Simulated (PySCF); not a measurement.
## Excited-state calculation of SiAsH₆Cl

SiAsH₆Cl, computed with TDDFT CAM-B3LYP/def2-SVPD, vertical, gas phase, core orbitals frozen in the response (PySCF 2.14.0).

The geometry comes from this level: PBE0-D3(BJ)/def2-SVPD.

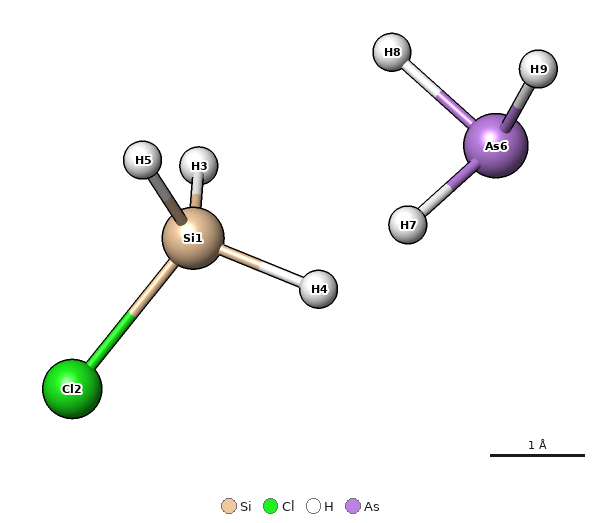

Fig. 1: The structure (ball-and-stick view, seen at a tilt; atoms are numbered from 1 in the order of the input).

Input
```
{"job": {"kind": "uv", "xc": "CAM-B3LYP", "basis": "def2-SVPD", "nstates": 6, "ntriplets": 2}, "charge": 0, "multiplicity": 1, "parts": [{"atoms": "0-4", "charge": 0, "multiplicity": 1}, {"atoms": "5-8", "charge": 0, "multiplicity": 1}]}
Si    -0.046477     0.045555     0.055884
Cl    -2.110189    -0.016243     0.318858
H      0.331396     1.436472    -0.309199
H      0.302969    -0.899625    -1.037470
H      0.592672    -0.361296     1.335269
As     2.999834    -2.469669    -0.995876
H      1.999474    -3.268228    -0.168794
H      3.147027    -1.419676     0.101484
H      4.178408    -3.273274    -0.458240
```

The first line tells a small driver script what to run in PySCF; the rest is the geometry in Å.

Run on 1 CPU thread, shared host.

Launch command:
```bash
OMP_NUM_THREADS=1 python <driver script> task.json out
```

Output
```
coarse grid: 34896 points
cycle   1  E = -2988.7952173685  dE = -1.062e+00  |g| = 3.171e-01  |ddm| = 2.973e+00
cycle   2  E = -2988.8073186211  dE = -1.210e-02  |g| = 2.478e-01  |ddm| = 7.597e-01
cycle   3  E = -2988.8207772619  dE = -1.346e-02  |g| = 1.795e-02  |ddm| = 3.213e-01
cycle   4  E = -2988.8208907993  dE = -1.135e-04  |g| = 5.552e-03  |ddm| = 6.026e-02
cycle   5  E = -2988.8209039727  dE = -1.317e-05  |g| = 1.189e-03  |ddm| = 1.485e-02
cycle   6  E = -2988.8209043820  dE = -4.093e-07  |g| = 4.523e-04  |ddm| = 3.048e-03
final grid: 68984 points
cycle   7  E = -2988.8209008147  dE = -3.452e-08  |g| = 3.822e-04  |ddm| = 1.570e-03
cycle   8  E = -2988.8209008225  dE = -7.843e-09  |g| = 3.362e-04  |ddm| = 9.424e-04
cycle   9  E = -2988.8209008390  dE = -1.648e-08  |g| = 1.153e-05  |ddm| = 4.223e-04
cycle  10  E = -2988.8209008391  dE = -7.003e-11  |g| = 5.784e-06  |ddm| = 3.373e-05
converged SCF energy = -2988.8209008391

Static polarisability (au): isotropic 77.785, principal 69.517 71.756 92.082

Singlet excitations
state   eV       nm        f      main configurations
  1   6.7716    183.1   0.07596   H->L 0.71, H->L+1 0.15
  2   7.0157    176.7   0.07962   H->L+1 0.39, H->L+3 0.31, H->L+2 0.13
  3   7.1266    174.0   0.10323   H->L+2 0.62, H->L+3 0.24
  4   7.3481    168.7   0.01803   H-1->L 0.81, H-1->L+1 0.09
  5   7.3704    168.2   0.02115   H-2->L 0.76, H-2->L+1 0.09
  6   7.8692    157.6   0.02574   H->L+1 0.27, H->L+3 0.22, H->L 0.15

Triplet excitations (Tamm-Dancoff, eV): 5.8363 5.8689

== part 1 alone, relaxed ==
coarse grid: 5112 points
cycle   1  E = -751.2146587733  dE = -1.359e-01  |g| = 2.419e-01  |ddm| = 2.101e+00
cycle   2  E = -751.2230043677  dE = -8.346e-03  |g| = 1.979e-01  |ddm| = 6.036e-01
cycle   3  E = -751.2344422700  dE = -1.144e-02  |g| = 1.132e-02  |ddm| = 2.702e-01
cycle   4  E = -751.2344919827  dE = -4.971e-05  |g| = 3.456e-03  |ddm| = 4.430e-02
cycle   5  E = -751.2344958260  dE = -3.843e-06  |g| = 7.274e-04  |ddm| = 8.134e-03
final grid: 39792 points
cycle   6  E = -751.3171425595  dE = -1.670e-06  |g| = 8.058e-04  |ddm| = 9.779e-03
cycle   7  E = -751.3171426249  dE = -6.540e-08  |g| = 6.337e-04  |ddm| = 1.879e-03
cycle   8  E = -751.3171427306  dE = -1.058e-07  |g| = 2.439e-05  |ddm| = 8.250e-04
cycle   9  E = -751.3171427309  dE = -2.747e-10  |g| = 6.881e-06  |ddm| = 6.443e-05
converged SCF energy = -751.3171427309

Static polarisability (au): isotropic 42.420, principal 39.011 39.012 49.236

Singlet excitations
state   eV       nm        f      main configurations
  1   7.3502    168.7   0.01349   H->L 0.92
  2   7.3503    168.7   0.01350   H-1->L 0.92
  3   8.4368    147.0   0.01011   H->L+1 0.88
  4   8.4368    147.0   0.01011   H-1->L+1 0.88
  5   8.7113    142.3   0.00000   H->L+3 0.36, H-1->L+2 0.36, H->L+2 0.11
  6   8.9820    138.0   0.00886   H->L+2 0.35, H-1->L+3 0.35, H-2->L 0.17

Triplet excitations (Tamm-Dancoff, eV): 6.9368 6.9368

== part 2 alone, relaxed ==
coarse grid: 14752 points
cycle   1  E = -2237.4980682220  dE = -9.471e-01  |g| = 2.005e-01  |ddm| = 1.828e+00
cycle   2  E = -2237.5018096953  dE = -3.741e-03  |g| = 1.426e-01  |ddm| = 3.878e-01
cycle   3  E = -2237.5034544044  dE = -1.645e-03  |g| = 1.239e-02  |ddm| = 1.361e-01
cycle   4  E = -2237.5034952852  dE = -4.088e-05  |g| = 4.571e-03  |ddm| = 3.729e-02
cycle   5  E = -2237.5035033480  dE = -8.063e-06  |g| = 3.959e-04  |ddm| = 1.025e-02
final grid: 29192 points
cycle   6  E = -2237.5034950215  dE = -1.143e-07  |g| = 2.217e-04  |ddm| = 1.305e-03
cycle   7  E = -2237.5034950330  dE = -1.153e-08  |g| = 2.079e-04  |ddm| = 6.948e-04
cycle   8  E = -2237.5034950383  dE = -5.280e-09  |g| = 1.931e-05  |ddm| = 2.785e-04
cycle   9  E = -2237.5034950387  dE = -3.538e-10  |g| = 7.132e-06  |ddm| = 7.273e-05
converged SCF energy = -2237.5034950387

Static polarisability (au): isotropic 34.604, principal 34.399 34.399 35.014

Singlet excitations
state   eV       nm        f      main configurations
  1   6.8941    179.8   0.14812   H->L 0.99
  2   7.1701    172.9   0.07204   H->L+1 0.93
  3   7.1703    172.9   0.07205   H->L+2 0.93
  4   9.0983    136.3   0.00000   H-1->L+2 0.49, H-2->L+1 0.49
  5   9.3667    132.4   0.09221   H-1->L 0.88
  6   9.3667    132.4   0.09220   H-2->L 0.88

Triplet excitations (Tamm-Dancoff, eV): 5.8773 5.8774
```

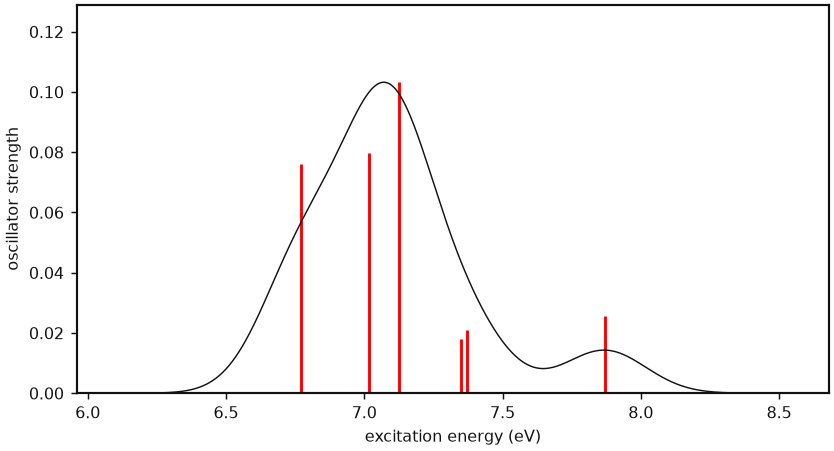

Fig. 2: Computed excitations as sticks (degenerate states added up, dark ones marked on the axis), with a Gaussian envelope of 0.35 eV full width at half maximum, scaled to the tallest. Of the 6 states the lowest lies at 6.77 eV (f = 0.076); the strongest line is at 7.13 eV, or 174 nm (f = 0.103).

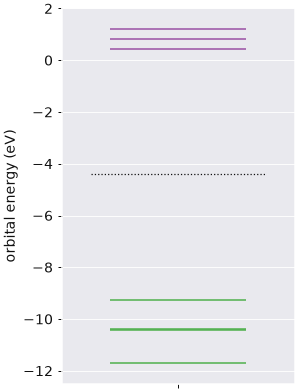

Fig. 3: Orbital energies near the frontier; the dotted line parts filled from empty levels, and levels within 0.02 eV of each other stand side by side. Highest filled −9.25 eV, lowest empty 0.45 eV, 9.70 eV apart.

Key numbers

```json
{"quantity": "outcome", "value": "converged"}
{"quantity": "total energy", "value": "−2988.820901 hartree"}
{"quantity": "HOMO", "value": "−9.25 eV"}
{"quantity": "LUMO", "value": "0.45 eV"}
{"quantity": "dipole moment", "value": "1.65 D"}
{"quantity": "mean polarisability", "value": "77.79 a.u."}
{"quantity": "lowest singlet excitation", "value": "6.77 eV"}
{"quantity": "wall time", "value": "15 s"}
{"quantity": "peak memory", "value": "0.63 GiB"}
```

Notes

Spin–orbit coupling is left out, which matters for the heavy atoms.

Hardware used: one thread of Arm Neoverse V2. The machine was shared with other jobs.
